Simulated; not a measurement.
**From PBEsol to G0W0: MgI2/MgI2 (1T multilayer)**

How far does one-shot GW move the PBEsol gap of MgI2/MgI2 (1T multilayer)?

Calculated with an electronic-structure code; PBEsol, then G0W0 on it, plane waves, PAW.

### Step 1. The structure

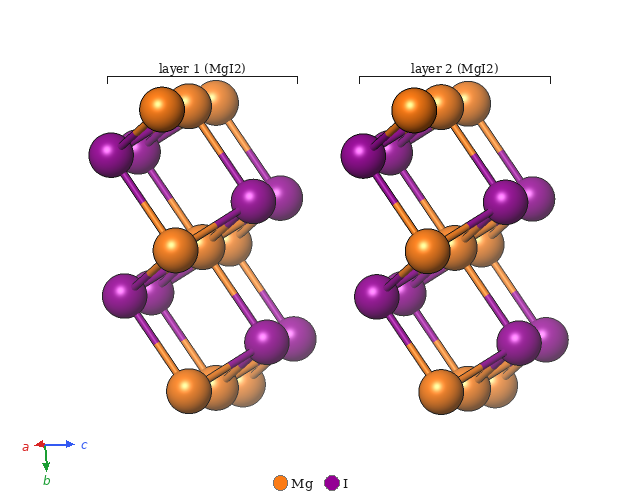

The cell as given, from the side, with the c axis across the page (magnesium orange, iodine purple). 2×2×1 cells are drawn. Some periodic images of atoms are drawn too.

The cell holds 6 atoms: 2 Mg and 4 I. Cell: a = 4.210 Å, b = 4.210 Å, c = 47.000 Å, α = 90.0°, β = 90.0°, γ = 120.0°. It derives from I2Mg1. Regions: layer 1 (MgI2), 3 atoms (1 Mg and 2 I); layer 2 (MgI2), 3 atoms (1 Mg and 2 I). Vacuum lies along c.

The start is a generated structure, not a measured one. At the settings of the band run the largest force is still 0.07 eV/Å. Spin-orbit coupling is left out unless a step names it. The default PAW set here is soft_2. Its files were made with PBE. The Coulomb interaction is cut off across the vacuum.

### Step 2. Relaxing the structure

A relaxation at this level of theory: leftover forces would pass straight into the levels.

This step: DFT, PBEsol-D3(BJ), plane waves, PAW.

Contents of input.yaml:

```yaml
crystal:
  lattice:
    - [4.21, 0.0, 0.0]
    - [-2.105, 3.6459669499, 0.0]
    - [0.0, 0.0, 47.0]
  atoms:
    - { symbol: Mg, position: [0.0, 0.0, 0.4304255319] }
    - { symbol: I, position: [0.3333333333, 0.6666666667, 0.4659574468] }
    - { symbol: I, position: [0.6666666667, 0.3333333333, 0.3948936171] }
    - { symbol: Mg, position: [0.0, 0.0, 0.5695744681] }
    - { symbol: I, position: [0.3333333333, 0.6666666667, 0.6051063829] }
    - { symbol: I, position: [0.6666666667, 0.3333333333, 0.5340425532] }
  periodic: [true, true, false]
kpoints:
  mp_grid: { grid: [6, 6, 1] }
hamiltonian:
  xc: pbesol
  dispersion: d3bj
scf:
  occupations: { method: fermi_dirac, width: 0.02 }
relax:
  f_tol: 0.01
  max_steps: 100
  cell: {}
```

Run with:

```sh
$ dft run input.yaml --threads 8 --pin off --max-ram 17510MiB --backend cpu --events-out ev --progress --plain --runs-dir out
```

Numbers of over 12 decimals in the logs are rounded to 6 here.

Log:

```text
Engine: dft, aarch64-unknown-linux-gnu
Pseudopotentials: kind: paw
Pseudopotential: Mg, paw, valence charge 10, recommended cutoff 420 eV (normal), Mg.paw
Pseudopotential: I, paw, valence charge 17, recommended cutoff 420 eV (normal), I.paw
Functional definition: PBEsol
  exchange = pbesol_x
  correlation = pbesol_c
Crystal: 6 atoms, lattice volume = 721.427 Å³
Basis set: ecut = 420 eV, 13939 PW (Γ), exchange–correlation on 60×60×640 points (8 copies of the dense FFT grid, shifted against one another)
Bands: 53, of which v1, the nominal top of the filled ones, is band 44 counted from 1 (43 counted from 0)
Symmetry: 12 space group operations
Space group: P-3m1 (ITA 164), of the structure as read, at distance tolerance 9.0e-5 Å
k-points: 7 of 36
Non-local potential: Mg, projectors of the file, l = 0: 3, l = 1: 2, l = 2: 1
Non-local potential: I, projectors of the file, l = 0: 2, l = 1: 2, l = 2: 2, l = 3: 2
PAW form: soft (Blöchl's): semilocal exchange-correlation on the pseudo side does not see the compensation charge
PAW frozen core: Mg, regenerated for the run's functional, and the local potential with it (the file was generated under x = pbe(κ = 0.804, μ = 0.219515), c = pbe(β = 0.066725))
PAW frozen core: I, regenerated for the run's functional, and the local potential with it (the file was generated under x = pbe(κ = 0.804, μ = 0.219515), c = pbe(β = 0.066725))
PAW one-centre angular grid: Mg, 110 points (default); XC on 64 Gauss nodes
PAW one-centre angular grid: I, 590 points (default); XC on 64 Gauss nodes
Initial density: superposition of atomic densities (neutral atoms: chi_scale 0, normalization atom), corrected by the library's trained network
Initial wavefunctions: pseudopotential atomic-orbital guess
Functional: x = pbesol(κ = 0.804, μ = 0.123457), c = pbesol(β = 0.046)
SCF iter   1: F=—  HF=-33560.995856 eV  |F-HF|=—  |Δ(HF+E_count)|=         —  Δρ=1.18e-3  dr2=1.75e-2  ethr=1.77e-3  ⟨swp⟩=22.1  Hψ=2566  notcnv=0  defer=3
preconditioner: auto → Resta (q_TF=auto, 1.921 Å⁻¹)  ε∞=1.6  [insulator: Δε(μ)=3.557 eV  Ē_g=9.827 eV  σ=0.020 eV  W_gap=1.00  n_scr=106 (ndim 8)  ℏωp=7.8 eV  f_vac=0.710  D(μ)=0.00/eV (n_scr^D=0)  ε∞_Penn≈1.6  vacuum switching on, ρ_ref=7.0e-3 e/Å³]
SCF iter   2: F=—  HF=-33560.989760 eV  |F-HF|=—  |Δ(HF+E_count)|=   6.10e-3  Δρ=5.82e-4  dr2=4.32e-3  ethr=1.99e-5  ⟨swp⟩=5.6  Hψ=1080  notcnv=0  defer=28
SCF iter   3: F=—  HF=-33560.989600 eV  |F-HF|=—  |Δ(HF+E_count)|=   1.60e-4  Δρ=2.91e-4  dr2=1.00e-3  ethr=4.91e-6  ⟨swp⟩=3.7  Hψ=603  notcnv=0  defer=28
SCF iter   4: F=—  HF=-33560.989747 eV  |F-HF|=—  |Δ(HF+E_count)|=   1.47e-4  Δρ=1.34e-4  dr2=1.39e-4  ethr=1.14e-6  ⟨swp⟩=2.9  Hψ=467  notcnv=0  defer=28
SCF iter   5: F=—  HF=-33560.989812 eV  |F-HF|=—  |Δ(HF+E_count)|=   6.46e-5  Δρ=3.58e-5  dr2=1.37e-5  ethr=1.58e-7  ⟨swp⟩=3.0  Hψ=521  notcnv=0  defer=28
SCF iter   6: F=—  HF=-33560.989656 eV  |F-HF|=—  |Δ(HF+E_count)|=   1.55e-4  Δρ=7.41e-6  dr2=3.21e-7  ethr=1.56e-8  ⟨swp⟩=3.1  Hψ=566  notcnv=0  defer=28
SCF iter   7: F=-33560.989658 eV  HF=-33560.989658 eV  |F-HF|=2.74e-7  |Δ(HF+E_count)|=   1.39e-6  Δρ=2.06e-6  dr2=2.70e-8  ethr=1.14e-10  ⟨swp⟩=6.7  Hψ=1472  notcnv=0
SCF 1 converged in 7 iterations: F = -33560.989658 eV  dr2 = 2.70e-8
  greatest PAW one-centre occupation: 1.000 electrons in one spin orbital (limit 2), on the Mg atom at site 3 (counted from 0), in its partial waves of l = 0
relax step   1: F+E_penalty+E_count = -33560.98965806 eV  Δ(F+E_penalty+E_count) = +0.000e0 eV  max|allowed force component| = 2.294e-1 eV/Å  Δτ_max = 0.0000 Å  P = -3.138 N/m  Ω = 721.427 Å³  fix = [c, alpha, beta]  reactions: c -0.000 N/m  (7 SCF iters, dr2 threshold 1.00e-7 eV, accepted)
[...]
relax step   2: F+E_penalty+E_count = -33561.07487446 eV  Δ(F+E_penalty+E_count) = -8.522e-2 eV  max|allowed force component| = 7.198e-2 eV/Å  Δτ_max = 0.0375 Å  P = -1.103 N/m  Ω = 695.341 Å³  energy of the carried Pulay correction = +8.396e-4 eV  fix = [c, alpha, beta]  reactions: c -0.000 N/m  (6 SCF iters, dr2 threshold 6.00e-7 eV, accepted)
[...]
relax step   3: F+E_penalty+E_count = -33561.06901669 eV  Δ(F+E_penalty+E_count) = +5.858e-3 eV  max|allowed force component| = 2.159e-1 eV/Å  Δτ_max = 0.1340 Å  P = +0.759 N/m  Ω = 661.758 Å³  energy of the carried Pulay correction = +1.967e-3 eV  fix = [c, alpha, beta]  (7 SCF iters, dr2 threshold 6.00e-7 eV, rejected (line search))
[...]
relax step   4: F+E_penalty+E_count = -33561.09552159 eV  Δ(F+E_penalty+E_count) = -2.065e-2 eV  max|allowed force component| = 3.835e-2 eV/Å  Δτ_max = 0.0649 Å  P = -0.092 N/m  Ω = 675.172 Å³  energy of the carried Pulay correction = +1.510e-3 eV  fix = [c, alpha, beta]  reactions: c -0.000 N/m  (10 SCF iters, accepted)
[...]
relax step   5: F+E_penalty+E_count = -33561.09620158 eV  Δ(F+E_penalty+E_count) = -6.800e-4 eV  max|allowed force component| = 5.390e-3 eV/Å  Δτ_max = 0.0165 Å  P = -0.014 N/m  Ω = 673.146 Å³  energy of the carried Pulay correction = +1.579e-3 eV  fix = [c, alpha, beta]  reactions: c -0.000 N/m  (5 SCF iters, dr2 threshold 9.19e-8 eV, accepted)
[...]
relax step   6: F+E_penalty+E_count = -33561.09453935 eV  Δ(F+E_penalty+E_count) = +1.662e-3 eV  max|allowed force component| = 5.472e-3 eV/Å  Δτ_max = 0.0000 Å  P = -0.013 N/m  Ω = 673.146 Å³  fix = [c, alpha, beta]  reactions: c -0.000 N/m  stress off target by 1.33e-2 N/m on what of the cell is left free  SCF on the basis re-selected at this cell (its energy is not comparable with the rows above)  (7 SCF iters)
basis re-selected at this cell: Δ(F+E_penalty+E_count) = +1.662e-3 eV, ΔP = +0.000 N/m vs the last step (what re-selecting the basis moved, of the pressure what is left beyond the Pulay correction that the steps carried, after the strain that the cell walked since its last selection, with what the two solves' SCF thresholds leave and, on support functions, any second-order correction that the steps lacked; it is no m [...]
SCF converged after 7 iterations
Free energy (F): -33561.094539 eV
Harris-Foulkes:  -33561.094539 eV  (|F-HF|=1.89e-10)
Internal energy: -33561.094539 eV  (E = F + TS)
E sigma→0 (E₀):  -33561.094539 eV
Fermi energy:    -4.484556 eV
--- Per-component energies (eV) ---
  E_band       = -3229.098321
  E_kinetic    = 911.303227
  E_local      = -380215.438923  (includes V_loc(G=0)·N_el)
  E_nonlocal   = -161.973170
  E_hartree    = 189276.220831
  E_xc         = -566.949582
  E_vxc        = -589.371023  (∫ρ·V_xc dr)
  E_paw        = -19511.132347  (= ΣΔE_a)
  E_vpaw       = -1726.060285  (= ΣTr[D̂ρ^β])
  E_aug_tail   = 0.000029  (compensation charges beyond the density's cutoff)
  E_ewald      = 176706.617227
  E_disp       = -1.508125  (pairwise vdW)
  E_core_change = 1.766293  (= ΣΔE_core)
  E_smearing   = -0.000000  (= −TS)
  E_closure    = 0.000000  (closes the sum)
  Σ components = -33561.094539   (vs F -33561.094539, Δ=0.00e0)
--- Forces (eV/Å), atoms counted from 1 ---
  atom   1  Mg    -0.00000000     0.00000000     0.00547226
  atom   2  I     -0.00000000     0.00000000    -0.00437336
  atom   3  I      0.00000000    -0.00000000     0.00069879
  atom   4  Mg     0.00000000    -0.00000000    -0.00547226
  atom   5  I      0.00000000     0.00000000    -0.00069879
  atom   6  I     -0.00000000    -0.00000000     0.00437336
  max |Σ_I F_I| component: 1.73e-18 eV/Å
--- 2D stress c σ (N/m, compression-positive) ---
       -0.013347       0.000000      -0.000000
        0.000000      -0.013347      -0.000000
       -0.000000      -0.000000      -0.000000
  P = ½ c Tr σ = -0.0133 N/m
--- Relaxed structure (5 steps of the walk, 4 accepted, 1 SCFs on fresh bases) ---
  F+E_penalty+E_count = -33561.09453935 eV   max|allowed force component| = 5.472e-3 eV/Å   (the final SCF, on the basis selected at the relaxed cell)
  cell:  # Å, volume = 673.1464 Å³
    - [4.066685, 0.0, 0]
    - [-2.033342, 3.521852, 0]
    - [0, 0, 47.0]
  atoms:
    - { symbol: Mg, position: [-9.616572551382065e-19, 0, 0.429754] }
    - { symbol: I, position: [0.333333, 0.666667, 0.465379] }
    - { symbol: I, position: [0.666667, 0.333333, 0.394052] }
    - { symbol: Mg, position: [9.616572551382061e-19, 0, 0.570246] }
    - { symbol: I, position: [0.333333, 0.666667, 0.605948] }
    - { symbol: I, position: [0.666667, 0.333333, 0.534621] }
```

Elapsed: 12 s, on 8 threads of Arm Neoverse V1, shared host; peak memory 1.5 GiB.

Step by step:

```tsv
step	energy less that of the first step (eV)	largest force component (eV/Å)	volume (Å³)
1	0.0000	0.2294	721.43
2	-0.0852	0.0720	695.34
3	-0.0794	0.2159	661.76
4	-0.1059	0.0384	675.17
5	-0.1065	0.0054	673.15
6*	-0.1049	0.0055	673.15
```

Relaxation steps marked * repeat the geometry before them on a plane-wave basis chosen anew for their cell, so energy and pressure can jump there. Relaxation step 3 was tried and not accepted.

Forces are held to the 12 operations that the run works with; a distortion that breaks them can't arise in this run.

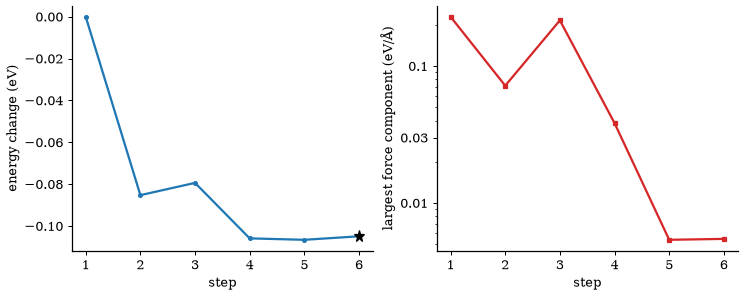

Energy and largest force along the relaxation. Stars mark steps on a basis chosen anew.

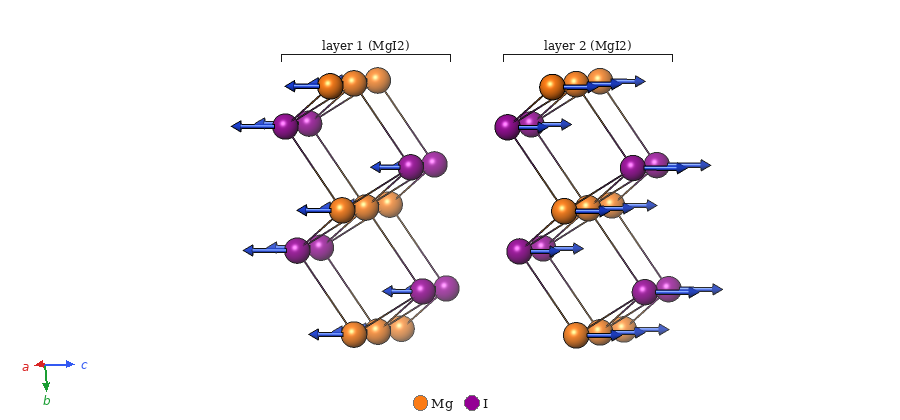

Displacements in the relaxation, exaggerated, measured against the changing cell; the longest in the cell stands for 0.04 Å. 2×2×1 cells are drawn. Some periodic images of atoms are drawn too.

```tsv
cell as run	before	after	change
a (Å)	4.210	4.067	-3.4 %
b (Å)	4.210	4.067	-3.4 %
```

The atoms that moved most (Å, along periodic axes as changes of fractional coordinates times the final cell, across vacuum about the mean position):

```tsv
atom	dx	dy	dz	length
I3	0.000	0.000	-0.040	0.040
I5	0.000	0.000	0.040	0.040
Mg1	0.000	0.000	-0.032	0.032
Mg4	0.000	0.000	0.032	0.032
I6	0.000	0.000	0.027	0.027
I2	0.000	0.000	-0.027	0.027
```

The relaxed structure:

```xyz
6
Lattice="4.0667 0.0000 0.0000 -2.0333 3.5219 0.0000 0.0000 0.0000 47.0000" Properties=species:S:1:pos:R:3
Mg    0.0000    0.0000   20.1984
I     0.0000    2.3479   21.8728
I     2.0333    1.1740   18.5205
Mg    0.0000    0.0000   26.8016
I     0.0000    2.3479   28.4795
I     2.0333    1.1740   25.1272
```

### Step 3. The PBEsol band structure

The cheap functional maps the bands first; the places of the edges decide which points the dearer methods must see.

This step: DFT, PBEsol, plane waves, PAW.

The cell differs from the one that the last finished run ended in (c 47.000 → 43.100 Å).

Contents of input.yaml:

```yaml
crystal:
  lattice:
    - [4.0666847973, 0.0, 0.0]
    - [-2.0333423986, 3.5218523436, 0.0]
    - [0.0, 0.0, 43.1]
  atoms:
    - { symbol: Mg, position: [0.0, 0.0, 0.4233971977] }
    - { symbol: I, position: [0.3333333333, 0.6666666667, 0.4622465358] }
    - { symbol: I, position: [0.6666666667, 0.3333333333, 0.384465235] }
    - { symbol: Mg, position: [0.0, 0.0, 0.5766028023] }
    - { symbol: I, position: [0.3333333333, 0.6666666667, 0.615534765] }
    - { symbol: I, position: [0.6666666667, 0.3333333333, 0.5377534642] }
  periodic: [true, true, false]
kpoints:
  mp_grid: { grid: [6, 6, 1] }
  band_path:
    path:
      - [0, 0, 0]
      - [0.5, 0, 0]
      - [0.3333333333333, 0.3333333333333, 0]
      - [0, 0, 0]
    npoints: 10
hamiltonian:
  xc: pbesol
scf:
  occupations: { method: fermi_dirac, width: 0.02 }
  n_extra_bands: 6
output:
  eigenvalues: true
  forces: true
  stress: true
  write_density: true
  write_potential: true
  elf: true
  volumetric_format: npy
```

Log:

```text
[...]
Crystal: 6 atoms, lattice volume = 617.290 Å³
Basis set: ecut = 420 eV, 12025 PW (Γ), exchange–correlation on 60×60×600 points (8 copies of the dense FFT grid, shifted against one another)
Bands: 50, of which v1, the nominal top of the filled ones, is band 44 counted from 1 (43 counted from 0)
Symmetry: 12 space group operations
[...]
k-points: 7 of 36
[...]
SCF iter   1: F=—  HF=-33559.593101 eV  |F-HF|=—  |Δ(HF+E_count)|=         —  Δρ=1.30e-3  dr2=1.68e-2  ethr=1.77e-3  ⟨swp⟩=24.0  Hψ=2450  notcnv=0
[...]
SCF iter   7: F=-33559.586401 eV  HF=-33559.586401 eV  |F-HF|=7.04e-8  |Δ(HF+E_count)|=   1.99e-6  Δρ=1.69e-6  dr2=2.10e-8  ethr=1.14e-10  ⟨swp⟩=28.0  Hψ=3250  notcnv=0
SCF 1 converged in 7 iterations: F = -33559.586401 eV  dr2 = 2.10e-8
[...]
NSCF: frozen V_eff on 31 k-points
SCF converged after 7 iterations
Free energy (F): -33559.586401 eV
[...]
Internal energy: -33559.586401 eV  (E = F + TS)
E sigma→0 (E₀):  -33559.586401 eV
Fermi energy:    -4.484446 eV
[...]
--- Forces (eV/Å), atoms counted from 1 ---
  atom   1  Mg    -0.00000000    -0.00000000    -0.03256157
  atom   2  I      0.00000000     0.00000000    -0.03328720
  atom   3  I     -0.00000000    -0.00000000    -0.06878225
  atom   4  Mg     0.00000000     0.00000000     0.03256157
  atom   5  I      0.00000000     0.00000000     0.06878225
  atom   6  I     -0.00000000    -0.00000000     0.03328720
  max |Σ_I F_I| component: 1.39e-17 eV/Å
--- 2D stress c σ (N/m, compression-positive) ---
        1.664819      -0.000000       0.000000
        0.000000       1.664819       0.000000
        0.000000       0.000000       0.000000
  P = ½ c Tr σ = 1.6648 N/m
--- Band table (eV; the first three rows and the last of 7) ---
  k-point 0: bands = [... 40 lower, -6.3195, -6.3195, -6.2456, -6.2456, -2.2677, -1.7167 (-1.7167°), -1.4472 (-1.4472°), -1.3820, ... 2 higher]
  k-point 1: bands = [... 40 lower, -6.8414, -6.5221, -6.4565, -6.3322, -1.5140 (-1.5140°), -1.3584 (-1.3584°), -0.8389 (-0.8389°), -0.6645 (-0.6647°), ... 2 higher]
  k-point 2: bands = [... 40 lower, -7.1038, -6.8092, -6.7682, -6.5950, -2.3376, -2.1034, -1.1596, -0.7614, ... 2 higher]
  k-point 6: bands = [... 40 lower, -7.4739, -7.4739, -6.9779, -6.9779, -2.2449, -1.5822, -0.3669, -0.3669, ... 2 higher]
  ° read free of the cell's end (the report's vacuum.weakly_bound_levels)
```

Elapsed: 6 s, on 8 threads; peak memory 1.7 GiB.

Reading the cycles: dr2 is the Hartree energy of the density residual (eV), the measure of convergence; HF is the Harris–Foulkes estimate of the energy, which meets the free energy F at convergence.

This step gave:

```
filled bands                    : 44
gap                             : 3.530 eV
valence top at                  : Γ
conduction bottom at            : M
least direct gap                : 3.978 eV
cell height                     : 43.1 Å
thickness between outer atoms   : 9.959 Å
ionisation potential (top face) : 6.246 eV
electron affinity (top face)    : 2.716 eV
```

The gap is indirect, with the least direct gap 0.45 eV higher.

Electronic bands along the path, in eV, zero at the top of the highest nominally filled band:

```tsv
point	band 41	band 42	band 43	band 44	band 45	band 46	band 47	band 48
Γ	-0.07	-0.07	0.00	0.00	3.98	4.53	4.80	4.86
M	-0.95	-0.86	-0.67	-0.48	3.53	3.60	4.93	5.14
K	-1.23	-1.23	-0.73	-0.73	4.00	4.66	5.88	5.88
Γ	-0.07	-0.07	0.00	0.00	3.98	4.53	4.80	4.86
```

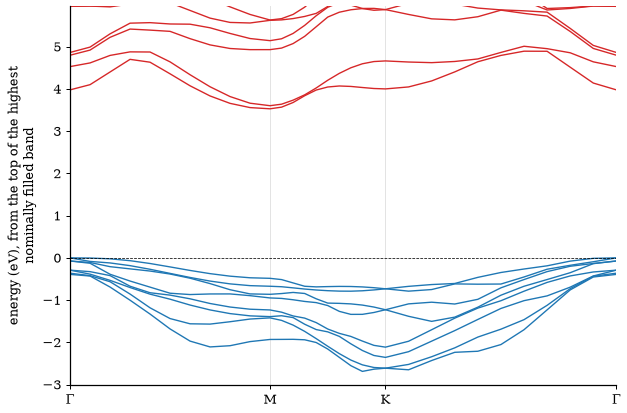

Electronic bands along the path; lines of filled and empty bands in two colours.

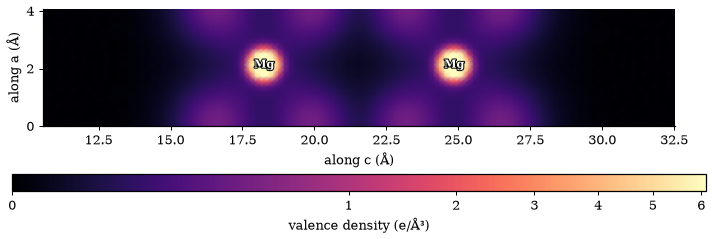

Valence density in the ca plane at fractional y = 0.000, with atoms of Mg within 0.2 Å of it. It is the smooth field of the valence electrons, not physical close to the nuclei. The map starts off the cell's origin, so that atoms lie inside it. The colour scale is stretched toward low values. The far vacuum is left out of the map.

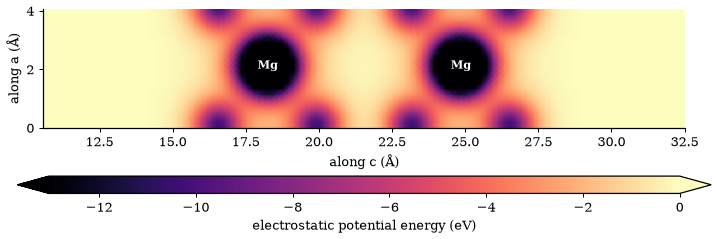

Electrostatic potential energy in the ca plane at fractional y = 0.000, with atoms of Mg within 0.2 Å of it. With pseudopotentials it is smooth inside the atoms' cores, unlike the true potential. The map starts off the cell's origin, so that atoms lie inside it. The far vacuum is left out of the map.

(Part 1 of 2 ends here.)

[Paths, hosts, dates, memory and timing lines, banners, echoed tables and standing remarks are left out of the program output.]

[Logs are printed without paths, hosts, clocks, repeated set-up lines and the standing remarks that a program may print on its own settings, such as how far it seeks lower states.]

[Runs of the session that timed out or met a known fault of the program may be left out.]

[Cells called generated may have been cut or substituted from an entry of the Crystallography Open Database or the Materials Project.]

[Hosts, paths, dates, database ids (printed as entryN), source tags and the programs' standing remarks are cut or masked in the printed files.]
